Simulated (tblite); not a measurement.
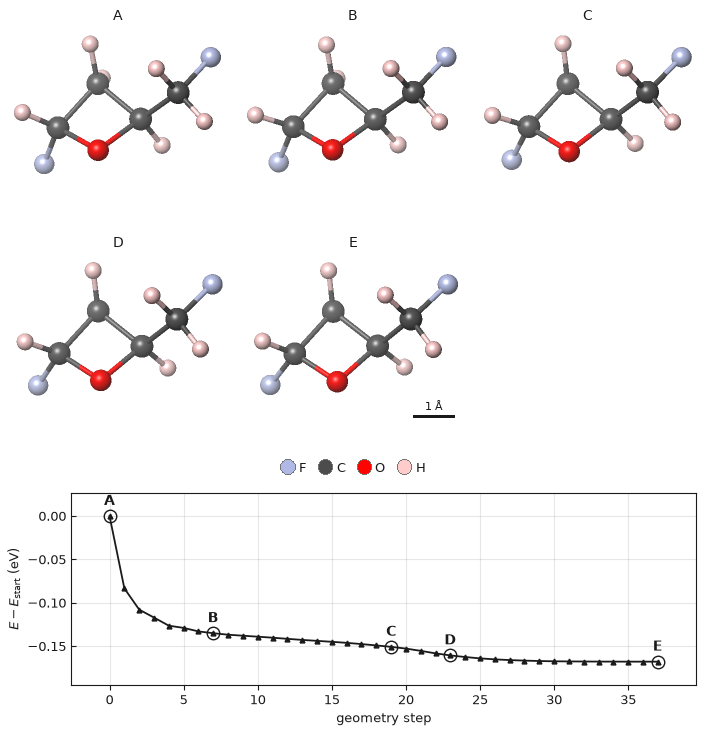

Frames of a relaxation of C4H6F2O, marked on the history of the run. The picture is a ball-and-stick view, seen at a tilt.

Computed with GFN2-xTB geometry optimisation, gas phase (tblite). 

> Describe the path.

After 37 geometry steps the energy has fallen by 0.168 eV. An F atom moves most after the best rigid fit: 0.28 Å. By element the largest moves are F 0.28 Å, H 0.28 Å, O 0.25 Å, C 0.10 Å. Among the contacts that change: C–O 1.462 → 1.400 Å, C–C 1.496 → 1.523 Å, C–O 1.460 → 1.437 Å, C–H 1.107 → 1.095 Å. Bond angles that change, for instance: F–C–H 112.0° → 106.1°, C–C–H 114.2° → 119.7°, C–O–C 90.0° → 92.7°. Cost: 0.13 s on 1 thread of Arm Neoverse V2, with other jobs on the host. From step 0 to 7: an H atom moves most (0.08 Å), energy −0.135 eV. From step 7 to 19: an H atom moves most (0.10 Å), energy −0.016 eV. From step 19 to 23: an H atom moves most (0.11 Å), energy −0.010 eV. From step 23 to 37: an H atom moves most (0.09 Å), energy −0.007 eV.

```
step  E − E(0), eV
   0        0.0000
   1       -0.0834
   2       -0.1078
   3       -0.1169
   4       -0.1263
   5       -0.1289
   6       -0.1329
   7       -0.1350
   8       -0.1367
   9       -0.1379
  10       -0.1390
  11       -0.1401
  13       -0.1427
  14       -0.1438
  16       -0.1461
  17       -0.1475
  19       -0.1507
  20       -0.1527
  21       -0.1553
  23       -0.1606
  24       -0.1624
  26       -0.1651
  27       -0.1659
  28       -0.1665
  30       -0.1673
  31       -0.1675
  33       -0.1677
  34       -0.1677
  36       -0.1677
  37       -0.1678
```
